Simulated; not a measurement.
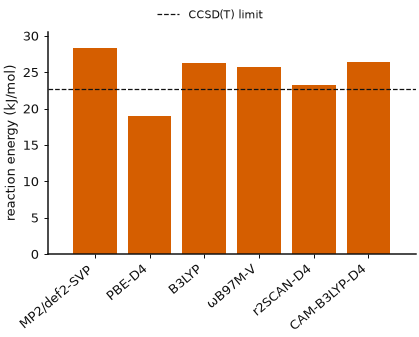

Electronic reaction energy of GaHClF ([F][GaH][Cl]) + H₂S (S) → GaH₂SF ([F][GaH][SH]) + HCl (Cl) (SMILES in brackets) at several levels (functionals in def2-TZVPP unless a basis is named), isolated molecules at PBE0-D4 triple-zeta geometries, minima by their frequencies, no zero-point or thermal terms. The line is frozen-core CCSD(T) at the basis limit (MP2 extrapolated from triple and quadruple zeta, plus CCSD(T) less MP2 in a smaller set). No dispersion term is added to B3LYP. The distance of MP2/def2-SVP to the limit includes basis error.

### What do zero-point energy and temperature add?

Zero-point change −0.3 kJ/mol; at 298.15 K and 1 bar the CCSD(T) limit plus thermal terms gives an enthalpy of reaction of 22.7 and a free energy of 25.7 kJ/mol (harmonic PBE0-D4 modes, ideal gas).

### Give the values.

```tsv
level	kJ/mol	less CCSD(T) limit
MP2/def2-SVP	28.3	5.6
PBE-D4	18.9	−3.8
B3LYP	26.3	3.6
ωB97M-V	25.7	3.0
r2SCAN-D4	23.2	0.5
CAM-B3LYP-D4	26.5	3.8
CCSD(T) limit	22.7	0.0
```

Caveats: no scalar relativity up to krypton; outer-core shells are correlated without core-valence functions, which makes the correlated values less sure.
